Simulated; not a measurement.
# How the atoms of TiO₂ vibrate

A single layer of TiO₂ with a hexagonal cell, 1.9 Å from its lowest to its highest nuclei. The arrows show how the atoms move in two of the vibrations at the zone centre; half a period later all arrows turn round. Modes computed with PBE by linear response (a plane-wave cutoff of 420 eV and 12 × 12 × 1 k-points).

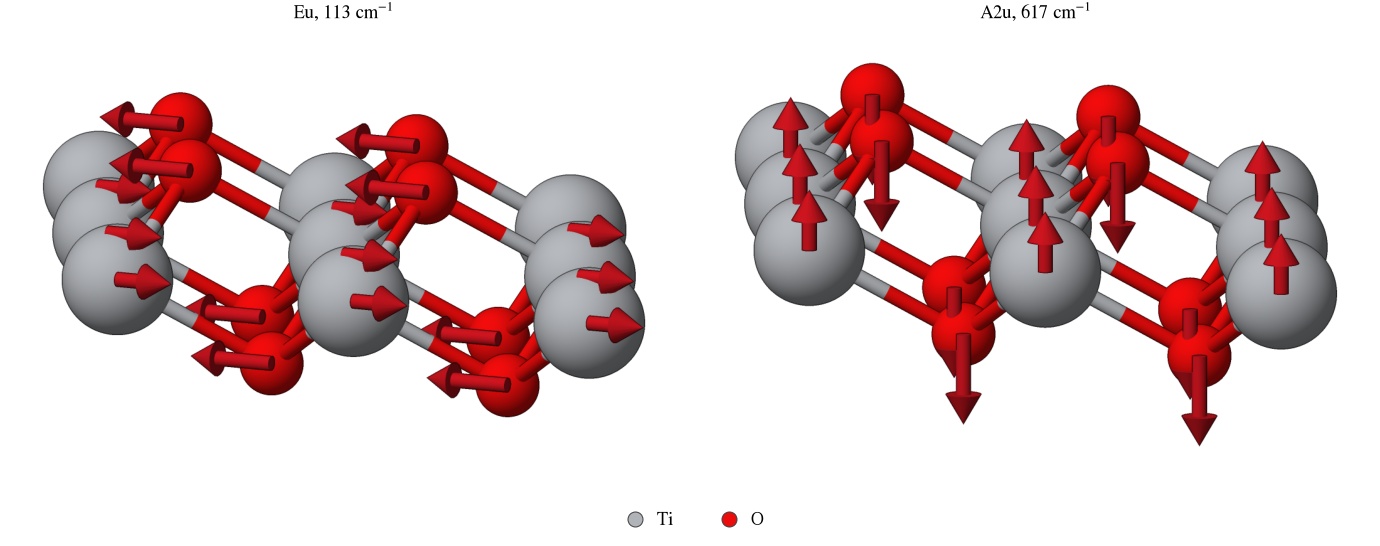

- The Eu mode at 113 cm⁻¹ is twofold, so the motion can also point elsewhere; in it O has 60 % of the kinetic energy. It absorbs infrared light.
- The A2u mode at 617 cm⁻¹: O has 60 % of the kinetic energy.

Away from the zone centre this structure has imaginary frequencies with PBE, so it isn't stable at this level.

Cost of the run (DFPT phonons and Raman tensors, PBE, TiO2, 3 atoms, k-mesh 12×12×1, cutoff 420 eV): 2.2 min of wall time on 8 threads of Arm Neoverse V2, shared host.
